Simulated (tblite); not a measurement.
# Run report: C₃H₁₁NO₂Si₃, geometry relaxation

C₃H₁₁NO₂Si₃, computed with GFN2-xTB geometry optimisation, gas phase (tblite 0.8.0).

It belongs to a series of runs on one base structure; here: ring closed by a new Si-C bond.

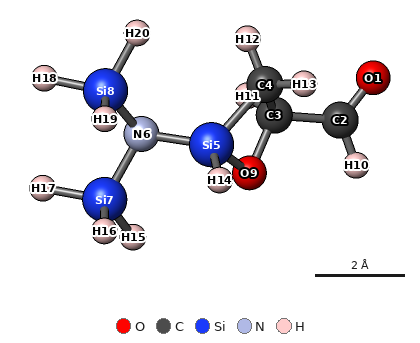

The input geometry (ball-and-stick view, seen at a tilt; atoms are numbered from 1 in the order of the input).

**Input file**
```
{"job": {"kind": "relax", "xc": "GFN2-xTB", "basis": "xTB"}, "charge": 0, "multiplicity": 1}
O     -4.353900    -0.929000     0.418300
C     -3.509800    -0.444200    -0.335100
C     -1.952000    -0.550400    -0.140400
C     -1.367900     0.076900     1.153200
Si    -0.043100     0.693400     0.044200
N      1.276500    -0.299500    -0.214000
Si     2.123800     0.172600    -1.606200
Si     2.334900    -0.189900     1.117300
O     -1.208500     0.306900    -1.073300
H     -3.825300     0.113100    -1.215500
H     -1.659300    -1.600400    -0.287700
H     -1.087900    -0.666200     1.923000
H     -1.991900     0.845800     1.631100
H      0.232300     2.147600     0.074000
H      1.255800     0.027100    -2.793200
H      2.592800     1.573800    -1.487400
H      3.290600    -0.720300    -1.795100
H      3.469600    -1.124600     0.930600
H      2.815200     1.195400     1.316600
H      1.603300    -0.617600     2.336500
```

The first line tells a small driver script what to run in tblite; the rest is the geometry in Å.

Run on 1 CPU thread, shared host.

Run as:
```bash
OMP_NUM_THREADS=1 python <driver script> task.json out
```

**What the program printed**
```
step      E/eV     max force
  0    -770.45153    2.723
  1    -770.77001    3.279
  2    -770.88784    1.570
  3    -770.95619    0.930
  4    -771.03196    0.681
  5    -771.05935    0.553
  6    -771.08930    0.355
  7    -771.10718    0.299
  8    -771.12545    0.363
  9    -771.14636    0.504
 10    -771.18046    0.554
 11    -771.21838    0.550
 12    -771.24749    0.420
 13    -771.27292    0.388
 14    -771.29541    0.412
 15    -771.31247    0.418
 16    -771.32574    0.298
 17    -771.33470    0.228
 18    -771.34160    0.208
 19    -771.34822    0.177
 20    -771.35380    0.158
 21    -771.35762    0.163
 22    -771.36097    0.158
 23    -771.36478    0.169
 24    -771.36865    0.189
 25    -771.37193    0.140
 26    -771.37442    0.123
 27    -771.37639    0.114
 28    -771.37817    0.095
 29    -771.37985    0.100
 30    -771.38147    0.128
 31    -771.38317    0.123
 32    -771.38485    0.118
 33    -771.38626    0.105
 34    -771.38749    0.071
 35    -771.38880    0.084
 36    -771.39043    0.116
 37    -771.39226    0.120
 38    -771.39373    0.087
 39    -771.39464    0.062
 40    -771.39536    0.062
 41    -771.39626    0.068
 42    -771.39741    0.073
 43    -771.39864    0.068
 44    -771.39978    0.076
 45    -771.40088    0.081
 46    -771.40212    0.096
 47    -771.40352    0.094
 48    -771.40486    0.086
 49    -771.40611    0.094
 50    -771.40741    0.091
 51    -771.40928    0.097
 52    -771.41159    0.114
 53    -771.41436    0.116
 54    -771.41698    0.111
 55    -771.41946    0.099
 56    -771.42108    0.091
 57    -771.42256    0.087
 58    -771.42390    0.079
 59    -771.42616    0.105
 60    -771.42875    0.114
 61    -771.43074    0.088
 62    -771.43167    0.074
 63    -771.43225    0.114
 64    -771.43299    0.079
 65    -771.43412    0.060
 66    -771.43478    0.077
 67    -771.43526    0.051
 68    -771.43553    0.037
 69    -771.43581    0.034
 70    -771.43615    0.041
 71    -771.43654    0.045
 72    -771.43690    0.053
 73    -771.43723    0.039
 74    -771.43753    0.038
 75    -771.43780    0.045
 76    -771.43806    0.045
 77    -771.43829    0.056
 78    -771.43848    0.045
 79    -771.43862    0.025
 80    -771.43874    0.024
 81    -771.43885    0.030
 82    -771.43898    0.035
 83    -771.43918    0.050
 84    -771.43938    0.032
 85    -771.43950    0.022
 86    -771.43959    0.022
 87    -771.43969    0.021
 88    -771.43981    0.028
 89    -771.43993    0.029
 90    -771.44006    0.035
 91    -771.44021    0.041
 92    -771.44044    0.048
 93    -771.44074    0.049
 94    -771.44105    0.053
 95    -771.44137    0.051
 96    -771.44183    0.054
 97    -771.44252    0.051
 98    -771.44334    0.046
 99    -771.44400    0.052
100    -771.44449    0.058
101    -771.44492    0.058
102    -771.44552    0.073
103    -771.44644    0.070
104    -771.44747    0.049
105    -771.44841    0.039
106    -771.44907    0.052
107    -771.44876    0.092
108    -771.44966    0.071
109    -771.44994    0.060
110    -771.45183    0.144
111    -771.45277    0.110
112    -771.45368    0.138
113    -771.45426    0.082
114    -771.45470    0.079
115    -771.45557    0.044
116    -771.45629    0.048
117    -771.45690    0.074
118    -771.45736    0.043
119    -771.45776    0.034
120    -771.45805    0.043
121    -771.45828    0.033
122    -771.45847    0.026
123    -771.45861    0.027
124    -771.45880    0.040
125    -771.45909    0.051
126    -771.45948    0.054
127    -771.45995    0.046
128    -771.46045    0.048
129    -771.46094    0.054
130    -771.46117    0.074
131    -771.46188    0.064
132    -771.46256    0.048
133    -771.46413    0.065
134    -771.46492    0.110
135    -771.46606    0.081
136    -771.46692    0.141
137    -771.46876    0.072
138    -771.46998    0.090
139    -771.47112    0.116
140    -771.47175    0.115
141    -771.47301    0.062
142    -771.47393    0.058
143    -771.47499    0.088
144    -771.47609    0.117
145    -771.47731    0.059
146    -771.47827    0.106
147    -771.47881    0.063
148    -771.47947    0.046
149    -771.48003    0.053
150    -771.48042    0.049
151    -771.48085    0.036
152    -771.48127    0.030
153    -771.48152    0.027
154    -771.48170    0.024
155    -771.48191    0.037
156    -771.48216    0.046
157    -771.48245    0.038
158    -771.48280    0.038
159    -771.48308    0.040
160    -771.48336    0.061
161    -771.48382    0.055
162    -771.48422    0.050
163    -771.48456    0.051
164    -771.48480    0.049
165    -771.48500    0.043
166    -771.48520    0.061
167    -771.48547    0.045
168    -771.48585    0.049
169    -771.48627    0.052
170    -771.48664    0.046
171    -771.48702    0.038
172    -771.48738    0.039
173    -771.48773    0.055
174    -771.48806    0.059
175    -771.48844    0.054
176    -771.48892    0.038
177    -771.48916    0.037
178    -771.48950    0.034
179    -771.48980    0.025
180    -771.49001    0.026
181    -771.49012    0.023
182    -771.49021    0.023
183    -771.49029    0.024
184    -771.49037    0.023
185    -771.49044    0.018
186    -771.49049    0.013
187    -771.49052    0.010
188    -771.49053    0.013
189    -771.49055    0.016
190    -771.49057    0.017
191    -771.49058    0.014
192    -771.49060    0.007
```

**Trajectory as extended XYZ (Å, eV, eV/Å), 5 of the 193 frames kept, from step=0 to step=192**
```
20
Properties=species:S:1:pos:R:3:forces:R:3 step=0 energy=-770.45153
O    -4.3539   -0.9290    0.4183    2.0570   0.9040  -1.4220
C    -3.5098   -0.4442   -0.3351   -0.1500  -1.0410   1.8190
C    -1.9520   -0.5504   -0.1404   -1.1270   1.3250  -0.0880
C    -1.3679    0.0769    1.1532   -0.7930  -1.4640   1.5440
Si   -0.0431    0.6934    0.0442   -1.2940   2.0160  -0.9390
N     1.2765   -0.2995   -0.2140    0.6260  -0.7880   0.3310
Si    2.1238    0.1726   -1.6062    0.9940   0.1840  -2.5280
Si    2.3349   -0.1899    1.1173    1.2880  -0.5300   2.0990
O    -1.2085    0.3069   -1.0733   -0.7060  -0.9130   0.0980
H    -3.8253    0.1131   -1.2155    0.1690   0.2150  -0.2860
H    -1.6593   -1.6004   -0.2877   -0.0920   0.3430   0.1130
H    -1.0879   -0.6662    1.9230   -0.3700   0.3250  -0.3410
H    -1.9919    0.8458    1.6311    0.0840  -0.4600  -0.4570
H     0.2323    2.1476    0.0740   -0.1330  -0.2630  -0.0110
H     1.2558    0.0271   -2.7932    0.1180   0.0700   0.3720
H     2.5928    1.5738   -1.4874   -0.0940  -0.2520  -0.0310
H     3.2906   -0.7203   -1.7951   -0.2940   0.1640   0.1970
H     3.4696   -1.1246    0.9306   -0.3300   0.2720  -0.0930
H     2.8152    1.1954    1.3166   -0.0580  -0.2500  -0.0270
H     1.6033   -0.6176    2.3365    0.1050   0.1420  -0.3510
20
Properties=species:S:1:pos:R:3:forces:R:3 step=48 energy=-771.40486
O    -4.3365   -0.7121    0.2882   -0.0200   0.0080  -0.0020
C    -3.3950   -0.2529   -0.2950   -0.0160  -0.0020   0.0180
C    -1.9726   -0.6801   -0.1247    0.0100   0.0180  -0.0210
C    -1.3351   -0.1218    1.1593   -0.0060   0.0210   0.0220
Si   -0.1757    0.7608   -0.0589    0.0080  -0.0510  -0.0260
N     1.4511    0.1994   -0.1407    0.0070   0.0180   0.0540
Si    2.1699    0.2315   -1.7399   -0.0140  -0.0370   0.0290
Si    2.4048   -0.1055    1.2949   -0.0050  -0.0270   0.0330
O    -1.1527   -0.0651   -1.1149    0.0360  -0.0420  -0.0660
H    -3.4962    0.5745   -1.0258   -0.0200   0.0020   0.0590
H    -1.8947   -1.7684   -0.2035   -0.0040   0.0260  -0.0010
H    -0.9267   -0.8841    1.8116   -0.0340  -0.0490  -0.0240
H    -2.0167    0.4991    1.7292   -0.0230   0.0360   0.0090
H    -0.3554    2.2060   -0.2103    0.0240  -0.0460   0.0300
H     1.1468   -0.0622   -2.7325   -0.0210   0.0130  -0.0160
H     2.7281    1.5709   -1.9405    0.0240   0.0230  -0.0160
H     3.2039   -0.7998   -1.7328    0.0560   0.0040   0.0030
H     3.3885   -1.1341    0.9479   -0.0160   0.0710  -0.0040
H     3.0390    1.1450    1.7275    0.0140  -0.0120  -0.0360
H     1.5202   -0.5903    2.3579    0.0000   0.0260  -0.0460
20
Properties=species:S:1:pos:R:3:forces:R:3 step=96 energy=-771.44183
O    -4.4404   -0.5862    0.1284    0.0390   0.0120  -0.0110
C    -3.4131   -0.0947   -0.2465    0.0370   0.0080   0.0210
C    -2.0621   -0.7311   -0.1715    0.0010  -0.0140   0.0080
C    -1.3586   -0.2965    1.1273   -0.0040   0.0280   0.0190
Si   -0.1879    0.5984   -0.0716   -0.0010  -0.0070  -0.0310
N     1.4636    0.1281   -0.1582    0.0050  -0.0090  -0.0040
Si    2.2225    0.1893   -1.7376    0.0000  -0.0030   0.0060
Si    2.4403    0.0233    1.2888   -0.0040  -0.0050   0.0000
O    -1.1761   -0.1862   -1.1469   -0.0080  -0.0050   0.0060
H    -3.3644    0.9357   -0.6503   -0.0070  -0.0010   0.0010
H    -2.1327   -1.8132   -0.2902    0.0030  -0.0250  -0.0480
H    -0.9927   -1.1345    1.7097   -0.0030   0.0100  -0.0240
H    -1.9781    0.3317    1.7579   -0.0240  -0.0020   0.0320
H    -0.3929    2.0472   -0.1427    0.0010   0.0120   0.0100
H     1.2452   -0.1866   -2.7491   -0.0060   0.0020   0.0140
H     2.7075    1.5585   -1.9485   -0.0180  -0.0050  -0.0120
H     3.3448   -0.7462   -1.6765   -0.0060  -0.0060  -0.0090
H     3.4755   -0.9749    1.0265    0.0000   0.0010   0.0090
H     3.0367    1.3339    1.5676   -0.0150  -0.0060   0.0060
H     1.5577   -0.3852    2.3801    0.0090   0.0150   0.0050
20
Properties=species:S:1:pos:R:3:forces:R:3 step=144 energy=-771.47609
O    -4.4233   -0.3387   -0.1056    0.0960   0.0630  -0.0240
C    -3.3633    0.2058   -0.2453   -0.0680  -0.0200   0.0280
C    -2.0558   -0.4756   -0.4853    0.0080   0.0030   0.0050
C    -1.3787   -0.7680    0.8679    0.0260   0.0070  -0.0100
Si   -0.1535    0.5663    0.2695   -0.0340   0.0070   0.0080
N     1.4908    0.1591   -0.0195   -0.0020   0.0200   0.0080
Si    2.0243   -0.2602   -1.6425   -0.0060  -0.0020   0.0340
Si    2.5914    0.4745    1.2997    0.0200   0.0470   0.0110
O    -1.1161    0.4192   -1.0688    0.0240  -0.0350  -0.0130
H    -3.2441    1.3053   -0.1550   -0.0280  -0.0610   0.0090
H    -2.1783   -1.3554   -1.1212   -0.0020   0.0260  -0.0030
H    -1.0315   -1.7944    0.9417   -0.0070   0.0340  -0.0050
H    -2.0062   -0.5456    1.7259   -0.0030   0.0090  -0.0210
H    -0.3273    1.8748    0.9058    0.0080  -0.0480  -0.0220
H     1.1114   -1.2478   -2.2166    0.0050   0.0410   0.0170
H     2.1037    0.9672   -2.4390   -0.0240  -0.0300  -0.0040
H     3.3535   -0.8485   -1.4672   -0.0070   0.0040   0.0050
H     3.7384   -0.4116    1.1463    0.0080  -0.0220  -0.0300
H     3.0016    1.8815    1.2741   -0.0100  -0.0140  -0.0260
H     1.8577    0.2026    2.5320   -0.0060  -0.0280   0.0310
20
Properties=species:S:1:pos:R:3:forces:R:3 step=192 energy=-771.49060
O    -4.4003   -0.2772   -0.3746   -0.0010  -0.0030   0.0010
C    -3.3395    0.2729   -0.2839    0.0030   0.0060  -0.0010
C    -2.0105   -0.3326   -0.5975   -0.0030   0.0000   0.0020
C    -1.3900   -0.8651    0.7073    0.0010  -0.0050   0.0010
Si   -0.1458    0.5502    0.4143    0.0040   0.0000  -0.0020
N     1.5011    0.1920    0.0806    0.0000  -0.0030  -0.0020
Si    1.8943   -0.4602   -1.5049   -0.0040   0.0020   0.0020
Si    2.6894    0.6472    1.2759    0.0000  -0.0030   0.0000
O    -1.0632    0.6638   -0.9594    0.0030   0.0000   0.0020
H    -3.2406    1.3044    0.1074   -0.0030   0.0020   0.0010
H    -2.0907   -1.0739   -1.3949    0.0000  -0.0060  -0.0020
H    -1.0448   -1.8895    0.6150   -0.0010   0.0030  -0.0020
H    -2.0572   -0.7929    1.5612    0.0000   0.0020  -0.0010
H    -0.3178    1.7091    1.2844    0.0010   0.0010  -0.0010
H     1.0270   -1.6105   -1.7692    0.0000  -0.0030   0.0000
H     1.7316    0.5828   -2.5161    0.0020   0.0030  -0.0020
H     3.2883   -0.8905   -1.4103    0.0000  -0.0010   0.0010
H     3.8976   -0.1220    0.9997    0.0020   0.0050  -0.0020
H     2.9352    2.0873    1.1769   -0.0010   0.0020   0.0020
H     2.1306    0.3154    2.5852    0.0000  -0.0030   0.0030
```

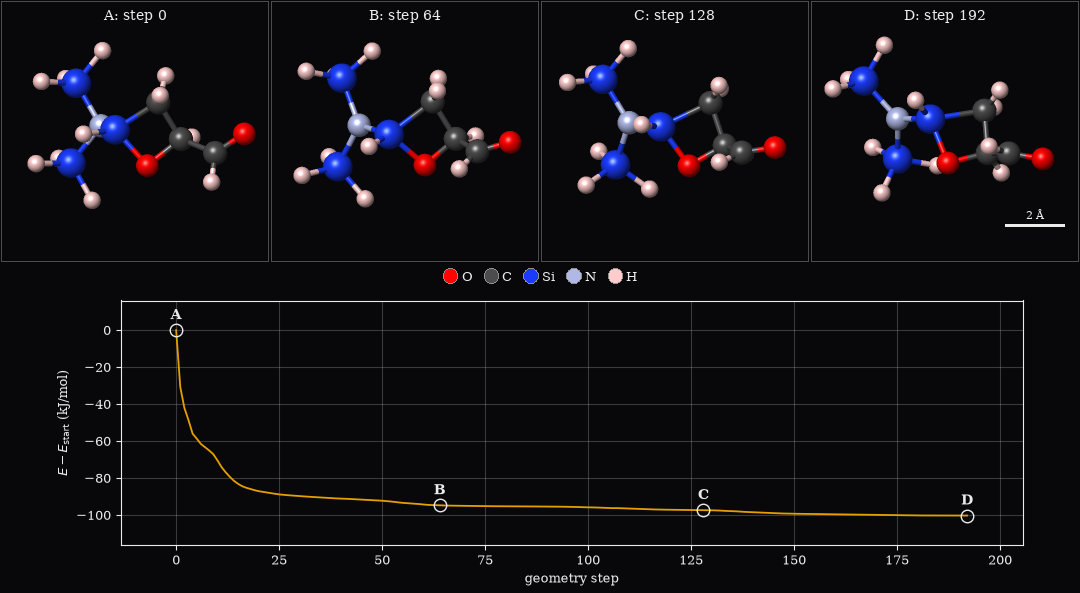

Frames of the relaxation (ball-and-stick view, seen at a tilt) above the curves, on which the letters mark them (steps are counted from 0).

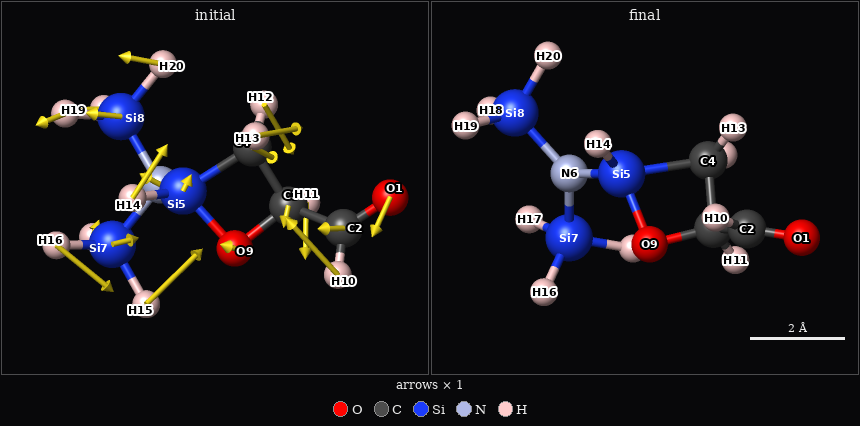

Before (left) and after (right) the relaxation, at one scale (ball-and-stick view, seen at a tilt). The yellow arrows give the displacements, at true length. Over 192 geometry steps the energy falls by 100.3 kJ/mol. Largest force component: 2.5 eV/Å at the start, 0.006 eV/Å at the end. H15 moves most after the best rigid fit: 1.93 Å. Largest moves by element: H 1.93 Å, C 1.04 Å, O 1.02 Å, Si 0.91 Å, N 0.61 Å. Distances before and after: C2–C3 1.574 → 1.494 Å, C4–Si5 1.834 → 1.907 Å, N6–Si7 1.697 → 1.759 Å, C3–O9 1.469 → 1.422 Å. Among the angles that change: Si7–N6–Si8 108.2° → 124.2°, Si5–N6–Si8 109.4° → 117.7°, C2–C3–C4 116.6° → 108.7°. (Atoms are counted from 1 in the order of the input.)

**Results in brief**

```csv
quantity,value
outcome,converged
total energy,−771.4906 eV
wall time,3.6 s
peak memory,0.18 GiB
```

Hardware used: one thread of Arm Neoverse N1. The machine was shared with other jobs.
